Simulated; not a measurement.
**S on YbZn (110)**

This session takes YbZn and sets out to cut and relax a (110) slab, then find where and how strongly S adsorbs.

Program: an electronic-structure code. Level of theory: DFT PBE, scalar-relativistic, plane waves, PAW. These are calculated values, not measurements.

3 further runs of the same task are left out: 1 that didn't finish, 2 set aside as unsound or not needed.

## Step 1: The starting structure

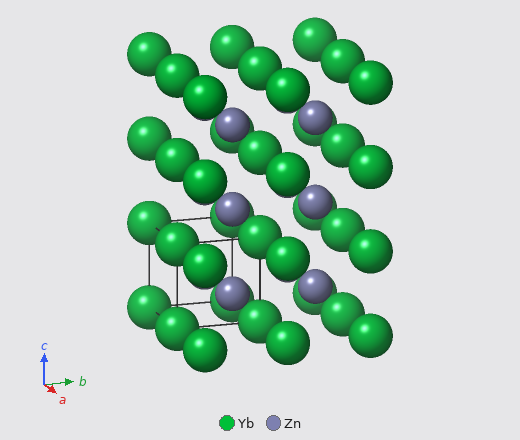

Start, viewed slightly off an axis; ytterbium green, zinc blue. 2×2×3 cells are drawn. Atoms on the faces are drawn again on the opposite ones.

Structure file:

```
Yb Zn
1.0
     3.58838    0.00000    0.00000
     0.00000    3.58838    0.00000
     0.00000    0.00000    3.58838
Yb Zn
1 1
Direct
  0.00000 0.00000 0.00000
  0.50000 0.50000 0.50000
```

It is the result of an earlier relaxation at this level (volume 23.10 Å³/atom; gap on the mesh: none (metal)).

## Step 2: Cutting the slab

Planes are indexed in the bulk's conventional cell (Pm-3m (No. 221)), a = 3.588 Å, b = 3.588 Å, c = 3.588 Å, α = 90.00°, β = 90.00°, γ = 90.00°.

A (110) slab, 5.1 Å thick as cut, with 17 Å of vacuum; its outer planes are YbZn (top) and YbZn (bottom).

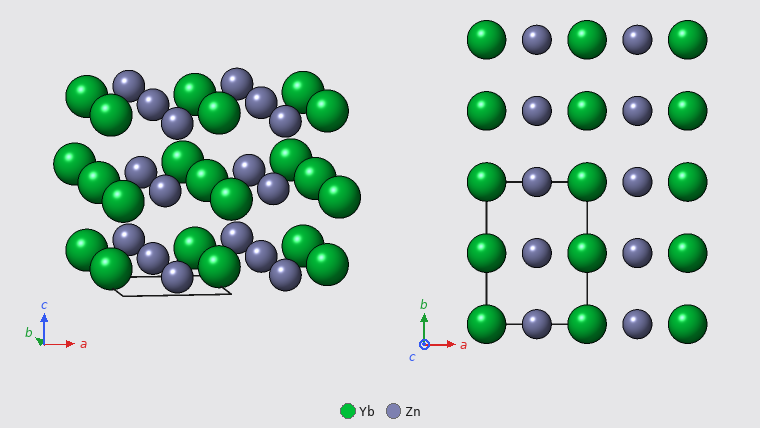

The slab as cut, seen from the side (left, normal up) and from above (right); ytterbium green, zinc blue. 2×2 surface cells are drawn, with atoms on the cell's edges repeated; the outline under the slab is one cell, and the vacuum is left out.

## Step 3: The clean surface, relaxed

The input, input.yaml:

```yaml
crystal:
  lattice:
    - [3.5883750961, 0.0, 0.0]
    - [0.0, 5.0747287277, 0.0]
    - [0.0, 0.0, 22.0747287277]
  atoms:
    - { symbol: Yb, position: [0.0, 0.5, 0.3850556944] }
    - { symbol: Zn, position: [0.5, 0.0, 0.3850556944] }
    - { symbol: Yb, position: [0.0, 0.0, 0.5] }
    - { symbol: Zn, position: [0.5, 0.5, 0.5] }
    - { symbol: Yb, position: [0.0, 0.5, 0.6149443056] }
    - { symbol: Zn, position: [0.5, 0.0, 0.6149443056] }
basis:
  ecutwfc: 420
kpoints:
  mp_grid: { grid: [8, 6, 1] }
hamiltonian:
  xc: pbe
scf:
  occupations: { method: gaussian, width: 0.1 }
output:
  forces: true
  eigenvalues: true
  write_density: true
  write_potential: true
  elf: true
  volumetric_format: npy
relax:
  adjacent_minimum: "off"
  f_tol: 0.03
  max_steps: 70
  constraints: [{ sites: [0, 1] }]
efield:
  axis: 3
  dipole_correction: true
  ramp_width: 0.04
```

Run with:

```
dft run input.yaml --threads 4 --pin off --max-ram 10240MiB --backend cpu --events-out ev --progress --plain --runs-dir out
```

The log of the run:

```text
Warning: RAYON_NUM_THREADS=4 ignored (pool sized by the plan → 4); use --threads N
Engine: dft, x86_64-unknown-linux-gnu
Pseudopotentials: kind: paw
Pseudopotential: Yb, paw, valence charge 24, recommended cutoff 420 eV (normal), Yb.paw
Pseudopotential: Zn, paw, valence charge 12, recommended cutoff 420 eV (normal), Zn.paw
Functional definition: PBE
  parameter kappa = 0.804
  parameter beta = 0.06672455060314922
  exchange = pbe_x(kappa = kappa, mu = beta*pi^2/3)
  correlation = pbe_c(beta = beta)
Crystal: 6 atoms, lattice volume = 401.981 Å³
Basis set: ecut = 420 eV, 7811 PW (Γ), exchange–correlation on 48×72×300 points (8 copies of the dense FFT grid, shifted against one another)
Bands: 65, of which v1, the nominal top of the filled ones, is band 54 counted from 1 (53 counted from 0)
Symmetry: 4 space group operations
k-points: 20 of 48
Non-local potential: Yb, projectors of the file, l = 0: 3, l = 1: 2, l = 2: 2, l = 3: 3
Non-local potential: Zn, projectors of the file, l = 0: 2, l = 1: 2, l = 2: 3, l = 3: 1
PAW form: soft (Blöchl's): semilocal exchange-correlation on the pseudo side does not see the compensation charge
PAW one-centre angular grid: Yb, 590 points (default); XC on 64 Gauss nodes
PAW one-centre angular grid: Zn, 590 points (default); XC on 64 Gauss nodes
Initial density: superposition of atomic densities (neutral atoms: chi_scale 0, normalization atom), corrected by the library's trained network
Initial wavefunctions: pseudopotential atomic-orbital guess
Functional: x = pbe(κ = 0.804, μ = 0.2195149727645171), c = pbe(β = 0.06672455060314922)
SCF iter   1: F=—  HF=-51342.158219 eV  |F-HF|=—  |Δ(HF+E_count)|=         —  Δρ=8.00e-3  dr2=2.82e-1  ethr=1.77e-3  p=0.000 e·Å  D=1.39e-13 V/Å  ΔV_dip=-0.00 eV  dr2_dipole=2.05e-7  V_vac-E_F(+/−)=3.28/3.28 eV  ⟨swp⟩=8.7  Hψ=5713  notcnv=0  defer=1
efield: sawtooth ramp at fractional position 0.9800 (placed from the atoms, in the widest stretch of the axis that holds none; the zero of the levels goes with the place), width 0.0400; the density the first Hamiltonian is built on has a dipole p = 0.000 e·Å; the dipole correction subtracts the counter field D = 1.39e-13 V/Å, which shifts the + side's vacuum level by -0.00 eV against the − side's; the planar-averaged density in the ramp window peaks in size at 4.1e-6 e/Å³
preconditioner: auto → LDOS  [metal: Δε(μ)=0.035 eV  Ē_g=8.798 eV  σ=0.100 eV  W_gap=0.20  n_scr=70 (ndim 8)  ℏωp=18.7 eV  f_vac=0.597  D(μ)=6.79/eV (n_scr^D=30)  β→1.0]
SCF iter   2: F=—  HF=-51342.446280 eV  |F-HF|=—  |Δ(HF+E_count)|=   2.88e-1  Δρ=4.61e-2  dr2=7.84e0  ethr=2.61e-4  p=0.000 e·Å  D=1.00e-5 V/Å  ΔV_dip=-0.00 eV  dr2_dipole=4.07e-5  V_vac-E_F(+/−)=3.05/3.05 eV  ⟨swp⟩=3.0  Hψ=2859  notcnv=0  defer=68  recentre
SCF iter   3: F=—  HF=-51342.149838 eV  |F-HF|=—  |Δ(HF+E_count)|=   2.96e-1  Δρ=6.58e-3  dr2=1.83e-1  ethr=2.61e-4  p=0.000 e·Å  D=3.21e-6 V/Å  ΔV_dip=-0.00 eV  dr2_dipole=1.38e-9  V_vac-E_F(+/−)=3.29/3.29 eV  ⟨swp⟩=3.0  Hψ=2605  notcnv=0  defer=68
SCF iter   4: F=—  HF=-51342.136066 eV  |F-HF|=—  |Δ(HF+E_count)|=   1.38e-2  Δρ=3.80e-3  dr2=7.30e-2  ethr=1.70e-4  p=0.000 e·Å  D=1.78e-6 V/Å  ΔV_dip=-0.00 eV  dr2_dipole=3.67e-8  V_vac-E_F(+/−)=3.28/3.28 eV  ⟨swp⟩=1.1  Hψ=1503  notcnv=0  defer=13
SCF iter   5: F=—  HF=-51342.126673 eV  |F-HF|=—  |Δ(HF+E_count)|=   9.39e-3  Δρ=1.68e-3  dr2=1.87e-2  ethr=6.75e-5  p=-0.000 e·Å  D=-6.68e-7 V/Å  ΔV_dip=0.00 eV  dr2_dipole=1.30e-7  V_vac-E_F(+/−)=3.27/3.27 eV  ⟨swp⟩=1.9  Hψ=1296  notcnv=0  defer=13
SCF iter   6: F=—  HF=-51342.125853 eV  |F-HF|=—  |Δ(HF+E_count)|=   8.20e-4  Δρ=1.50e-3  dr2=9.51e-3  ethr=1.73e-5  p=-0.000 e·Å  D=-2.72e-6 V/Å  ΔV_dip=0.00 eV  dr2_dipole=1.24e-7  V_vac-E_F(+/−)=3.25/3.25 eV  ⟨swp⟩=2.1  Hψ=1909  notcnv=0  defer=13
SCF iter   7: F=—  HF=-51342.125837 eV  |F-HF|=—  |Δ(HF+E_count)|=   1.50e-5  Δρ=1.70e-3  dr2=1.16e-2  ethr=8.81e-6  p=-0.000 e·Å  D=-8.39e-6 V/Å  ΔV_dip=0.00 eV  dr2_dipole=3.09e-5  V_vac-E_F(+/−)=3.24/3.24 eV  ⟨swp⟩=2.0  Hψ=1646  notcnv=0  defer=14
SCF iter   8: F=—  HF=-51342.125165 eV  |F-HF|=—  |Δ(HF+E_count)|=   6.72e-4  Δρ=3.74e-4  dr2=6.56e-4  ethr=8.81e-6  p=-0.000 e·Å  D=-1.95e-6 V/Å  ΔV_dip=0.00 eV  dr2_dipole=2.00e-9  V_vac-E_F(+/−)=3.24/3.24 eV  ⟨swp⟩=1.6  Hψ=1318  notcnv=0  defer=14
SCF iter   9: F=—  HF=-51342.125252 eV  |F-HF|=—  |Δ(HF+E_count)|=   8.69e-5  Δρ=7.32e-4  dr2=2.50e-3  ethr=6.07e-7  p=-0.000 e·Å  D=-8.28e-6 V/Å  ΔV_dip=0.00 eV  dr2_dipole=9.54e-5  V_vac-E_F(+/−)=3.24/3.24 eV  ⟨swp⟩=2.0  Hψ=2173  notcnv=0  defer=17
SCF iter  10: F=—  HF=-51342.125200 eV  |F-HF|=—  |Δ(HF+E_count)|=   5.15e-5  Δρ=5.95e-4  dr2=1.59e-3  ethr=6.07e-7  p=0.000 e·Å  D=6.35e-7 V/Å  ΔV_dip=-0.00 eV  dr2_dipole=1.13e-6  V_vac-E_F(+/−)=3.24/3.24 eV  ⟨swp⟩=1.8  Hψ=1395  notcnv=0  defer=19
SCF iter  11: F=—  HF=-51342.125100 eV  |F-HF|=—  |Δ(HF+E_count)|=   1.01e-4  Δρ=5.37e-5  dr2=1.39e-5  ethr=6.07e-7  p=-0.000 e·Å  D=-1.12e-6 V/Å  ΔV_dip=0.00 eV  dr2_dipole=2.34e-7  V_vac-E_F(+/−)=3.24/3.24 eV  ⟨swp⟩=2.0  Hψ=1492  notcnv=0  defer=21
SCF iter  12: F=—  HF=-51342.125104 eV  |F-HF|=—  |Δ(HF+E_count)|=   4.70e-6  Δρ=1.53e-4  dr2=1.17e-4  ethr=1.28e-8  p=-0.000 e·Å  D=-1.40e-6 V/Å  ΔV_dip=0.00 eV  dr2_dipole=5.93e-6  V_vac-E_F(+/−)=3.24/3.24 eV  ⟨swp⟩=20.6  Hψ=16939  notcnv=0
SCF iter  13: F=—  HF=-51342.125111 eV  |F-HF|=—  |Δ(HF+E_count)|=   6.95e-6  Δρ=2.16e-4  dr2=2.30e-4  ethr=1.28e-8  p=0.000 e·Å  D=1.24e-6 V/Å  ΔV_dip=-0.00 eV  dr2_dipole=4.65e-6  V_vac-E_F(+/−)=3.24/3.24 eV  ⟨swp⟩=2.0  Hψ=1985  notcnv=0
SCF iter  14: F=-51342.125086 eV  HF=-51342.125100 eV  |F-HF|=1.42e-5  |Δ(HF+E_count)|=   1.13e-5  Δρ=4.74e-5  dr2=1.17e-5  ethr=1.28e-8  p=0.000 e·Å  D=9.26e-7 V/Å  ΔV_dip=-0.00 eV  dr2_dipole=1.70e-7  V_vac-E_F(+/−)=3.24/3.24 eV  ⟨swp⟩=12.4  Hψ=13027  notcnv=0
SCF 1 converged in 14 iterations: F = -51342.125086 eV  dr2 = 1.17e-5
relax step   1: F+E_penalty+E_count = -51342.12508586 eV  Δ(F+E_penalty+E_count) = +0.000e0 eV  max|allowed force component| = 1.538e-1 eV/Å  Δτ_max = 0.0000 Å  (14 SCF iters, dr2 threshold 2.25e-5 eV, accepted)
[... 18 lines left out ...]
relax step   2: F+E_penalty+E_count = -51342.13490264 eV  Δ(F+E_penalty+E_count) = -9.817e-3 eV  max|allowed force component| = 6.557e-2 eV/Å  Δτ_max = 0.0951 Å  (12 SCF iters, dr2 threshold 1.48e-6 eV, accepted)
[... 17 lines left out ...]
relax step   3: F+E_penalty+E_count = -51342.13701705 eV  Δ(F+E_penalty+E_count) = -2.114e-3 eV  max|allowed force component| = 1.034e-2 eV/Å  Δτ_max = 0.0639 Å  (14 SCF iters, accepted)
WARN: The output density's exchange-correlation potential varies sharply where the density is thin. Do not read a vacuum level from v_tot or v_xc, or from such a field of the output density. On a cell that repeats whose density bears no net charge and no dipole along the vacuum's axis use v_es (v_loc + v_h of the components); under efield.dipole_correction with no amplitude use v_es + v_field, which holds any external_charges[].barrier, or the levels of the report's work_function block, which leave it out; under a non-zero efield.amplitude the vacuum is tilted and has no level; on a cell that repeats and bears such a dipole with no correction it is tilted too, and efield.dipole_correction with no amplitude gives each side of its ramp a level where efield: is served; in a cell that repeats whose density bears a net charge (total_charge, or a fill off its count) it is curved and has none; of a slab under crystal.periodic whose density bears no net charge use v_es, which has a level on each side, short of where the two are joined; of another it falls or rises all the way out and has none; of a slab beside external_charges read slab_vacuum_level instead, which it has where they leave it neutral. The grid or the basis barely resolves most such structure, and the values can differ between equally converged runs; as a rule a tighter scf.convergence.dr2_threshold does not remove it. Where the density itself ripples (under the LDA too) a higher basis.ecutwfc lessens it. The files hold the spikes' plane waves up to the density's cutoff. Files: v_tot_of_output_density and the like, and their columns of v_z.tsv (output.write_potential); v_xc_of_output_density and the like, and their columns of v_comp_z.tsv (output.write_potential_components). Measured: with its Gaussian average of σ = 0.25 Å subtracted twice, the exchange-correlation potential is over 0.1 eV at 72 of the grid points where the equally averaged density (valence and model cores) is under 1e-3 e/Å³, and 0.456 eV at the most among them, at an averaged density of 3.6e-8 e/Å³. The input density's (outcome.potential() and, of a run that writes arrays, v_tot and v_xc) is over 0.1 eV, so measured, at 6 points of its own thin density, 0.108 eV at the most. See output.write_potential in the manual, Limitations
SCF converged after 14 iterations
Free energy (F): -51342.137017 eV
Harris-Foulkes:  -51342.137017 eV  (|F-HF|=1.43e-9)
Internal energy: -51342.095760 eV  (E = F + TS)
E sigma→0 (E₀):  -51342.116388 eV
Entropy (-TS):   -0.041257 eV (-6.876 meV/atom)
Fermi energy:    2.098677 eV
Dipole field:    D = 0.004555 V/Å  (p = 0.010120 e·Å, saw-weighted, corrected)
Work function:   Φ+ = 3.1181 eV   Φ− = 3.2187 eV
Levels:          The Fermi level and band energies are counted from a zero that moves with the ramp; work functions are not
--- Per-component energies (eV) ---
  E_band       = -774.451783
  E_kinetic    = 1457.968935
  E_local      = -119510.478495  (includes V_loc(G=0)·N_el)
  E_nonlocal   = 3472.463202
  E_hartree    = 57692.925355
  E_xc         = -902.999512
  E_vxc        = -767.249010  (∫ρ·V_xc dr)
  E_paw        = -27528.865537  (= ΣΔE_a)
  E_vpaw       = -812.982000  (= ΣTr[D̂ρ^β])
  E_aug_tail   = -0.001090  (compensation charges beyond the density's cutoff)
  E_efield     = 0.000023  (sawtooth field / dipole correction)
  E_vefield    = 0.017192  (∫n·V_field dr)
  E_ewald      = 33976.891359
  E_smearing   = -0.041257  (= −TS)
  E_closure    = 0.000000  (closes the sum)
  Σ components = -51342.137017   (vs F -51342.137017, Δ=0.00e0)
--- Forces (eV/Å), atoms counted from 1 ---
  atom   1  Yb    -0.00000000     0.00000000    -0.08321645
  atom   2  Zn    -0.00000000     0.00000000     0.07682183
  atom   3  Yb     0.00000000     0.00000000    -0.01033544
  atom   4  Zn    -0.00000000     0.00000000     0.00516694
  atom   5  Yb     0.00000000    -0.00000000     0.00280128
  atom   6  Zn     0.00000000    -0.00000000     0.00878183
  max |Σ_I F_I| component: 2.00e-5 eV/Å
--- Band table (eV; the first three rows and the last of 20) ---
  k-point 0: bands = ["-49.5264", "-49.5148", "-49.3949", "-21.9944", "-21.9641", "-21.9259", "-21.8945", "-21.7785", "-21.7685", "-21.7596", "-21.6836", "-21.6324", "-5.0621", "-5.0432", "-5.0321", "-5.0138", "-4.9976", "-4.9554", "-4.9464", "-4.9432", "-4.9397", "-4.9083", "-4.8975", "-4.8546", "-4.7945", "-4.7818", "-4.7397", "-4.6614", "-3.2815", "-1.8033", "1.1009", "1.4551", "1.4919", "1.5715", "1.6170", "1.6245", "1.6341", "1.6436", "1.6595", "1.6662", "1.6727", "1.6763", "1.6996", "1.7033", "1.7077", "1.7108", "1.7228", "1.7311", "1.7377", "1.7409", "1.7449", "1.7611", "2.1002", "2.2216", "2.2473", "2.5877", "3.0643", "3.5010", "4.0699", "4.3219", "4.5109", "4.9943", "5.4335", "5.4751", "5.6624"]
[... 3 lines left out ...]
--- Relaxed structure (3 steps of the walk, 3 accepted, 0 SCFs on fresh bases) ---
  F+E_penalty+E_count = -51342.13701705 eV   max|allowed force component| = 1.034e-2 eV/Å
  atoms:
    - { symbol: Yb, position: [0.0, 0.5000000000000001, 0.3850556943999999] }
    - { symbol: Zn, position: [0.5, 0.0, 0.3850556943999999] }
    - { symbol: Yb, position: [1.9455870307403256e-34, -3.3207463723929995e-35, 0.49745180030980823] }
    - { symbol: Zn, position: [0.5, 0.5000000000000001, 0.4996689907593193] }
    - { symbol: Yb, position: [1.2545681887877273e-33, 0.5000000000000001, 0.6141549128674393] }
    - { symbol: Zn, position: [0.5, -3.415624840175656e-34, 0.607741622707968] }
```

It took 21 s on 4 threads of AMD EPYC 9R45 (Zen 5), shared host; peak memory 1.2 GiB.

Relaxation path:

| step | energy from step 1 (eV/cell) | largest force component (eV/Å) |
| --- | --- | --- |
| 1 | 0.0000 | 0.1538 |
| 2 | -0.0098 | 0.0656 |
| 3 | -0.0119 | 0.0103 |

Step 1 is the start.

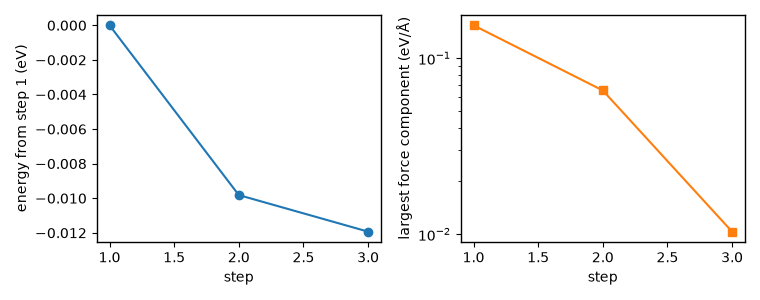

Energy and largest force along the relaxation.

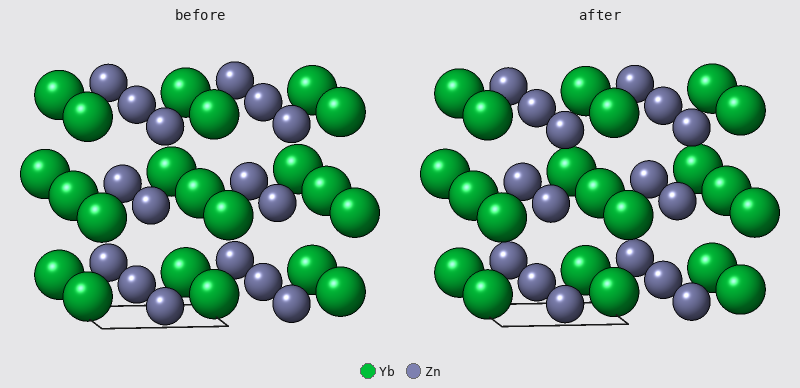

The structure before (left) and after (right) the relaxation, drawn at the same scale.

The cell repeats along c, and a dipole correction in the vacuum removes the field between the copies.

Atoms 1, 2 (counted from 1; the input counts from 0) are held at their places.

This gives work function 3.12 eV (top face), 3.22 eV (bottom face); dipole along +c 0.010 e·Å per cell.

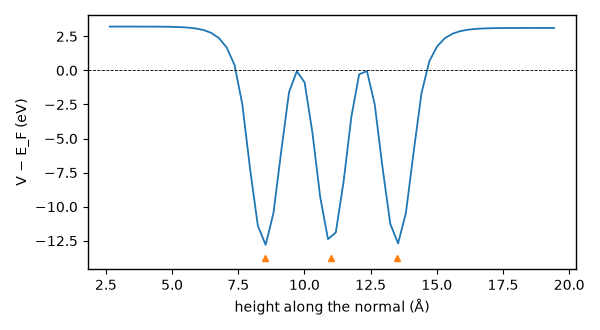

Plane-averaged electrostatic potential energy of an electron across the slab, counted from the Fermi level; triangles mark the atomic planes. The flat parts are the vacuum levels.

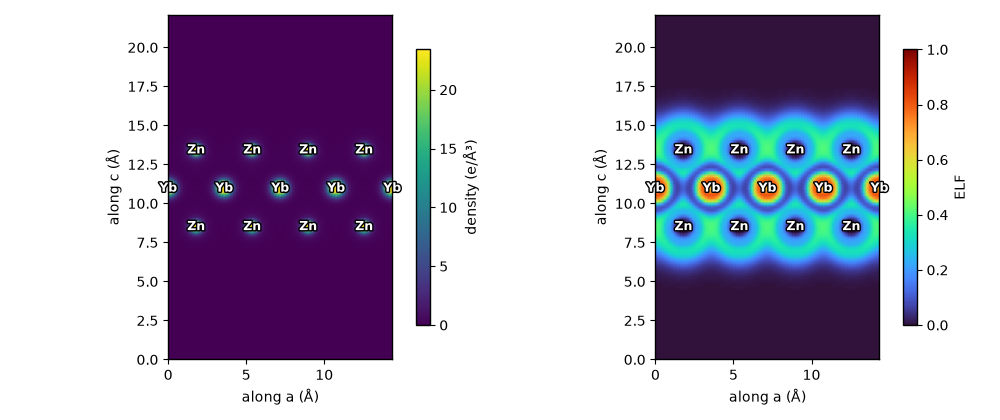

Density (left) and ELF (right) in a lattice plane of the grid's cell (edges 3.59 and 22.07 Å, at 0.000 of the third edge), which holds Zn and Yb. Only atoms in the plane are labelled; the density scale stops at 23.42 e/Å³. Both are smooth fields of the valence electrons: close to the nuclei they are not physical.

Outside the cores ELF peaks at 0.52 beside Zn, off the lines to its neighbours, 1.6 Å from Zn; 0.47 between the atoms, 1.8 Å from Zn.

## Step 4: Changing settings: hubbard.sites [{species: Yb, l: f, u_eff: 1.0}], hubbard.double_counting amf

The input, input.yaml:

```yaml
crystal:
  lattice:
    - [3.5883750961, 0.0, 0.0]
    - [0.0, 5.0747287277, 0.0]
    - [0.0, 0.0, 22.0747287277]
  atoms:
    - { symbol: Yb, position: [0.0, 0.5, 0.3850556944] }
    - { symbol: Zn, position: [0.5, 0.0, 0.3850556944] }
    - { symbol: Yb, position: [0.0, 0.0, 0.4974518003] }
    - { symbol: Zn, position: [0.5, 0.5, 0.4996689908] }
    - { symbol: Yb, position: [0.0, 0.5, 0.6141549129] }
    - { symbol: Zn, position: [0.5, 0.0, 0.6077416227] }
basis:
  ecutwfc: 420
kpoints:
  mp_grid: { grid: [8, 6, 1] }
hamiltonian:
  xc: pbe
  hubbard: { sites: [{ species: Yb, l: f, u_eff: 1.0 }], double_counting: amf }
scf:
  occupations: { method: gaussian, width: 0.1 }
output:
  forces: true
  eigenvalues: true
efield:
  axis: 3
  dipole_correction: true
  ramp_width: 0.04
```

Run with:

```
dft run input.yaml --threads 4 --pin off --max-ram 10240MiB --backend cpu --events-out ev --progress --plain --runs-dir out
```

The log of the run (excerpt; [...] marks lines left out):

```text
Warning: RAYON_NUM_THREADS=4 ignored (pool sized by the plan → 4); use --threads N
Yb: projections on atomic orbitals take those of the free atom [Kr 4d10] 4f14 5s2 5p6 5d0 6s2, of charge +0.00 (hamiltonian.pseudopotentials.projection_atoms); the dataset's partial waves leave at most 1.5e-4 of an orbital's norm unspanned inside its sphere
[...]
--- Forces (eV/Å), atoms counted from 1 ---
  atom   1  Yb     0.00000000    -0.00000000    -0.08266614
  atom   2  Zn     0.00000000     0.00000000     0.07649921
  atom   3  Yb    -0.00000000     0.00000000    -0.01022132
  atom   4  Zn     0.00000000     0.00000000     0.00511654
  atom   5  Yb     0.00000000     0.00000000     0.00215654
  atom   6  Zn     0.00000000     0.00000000     0.00908340
[...]
--- Band table (eV; the first three rows and the last of 20) ---
[...]
Occupation matrices written to <dir>
```

Wall time 11 s (4 threads of AMD EPYC 9R45 (Zen 5), shared host); peak memory 1.2 GiB.

| run | ending | energy change | gap (eV) | force (eV/Å) | cycles | time |
| --- | --- | --- | --- | --- | --- | --- |
| step 3 | converged | 0 | 0.00 | 0.08 | - | 21 s |
| variant | converged | -0.2 meV/atom (Hubbard term changed: no physical gain or loss) | 0.00 | 0.08 | 30 | 11 s |

Changing the Hubbard U and double counting of the Hubbard term hardly moves the energy: -0.2 meV/atom.

[end of part 1 of 4]
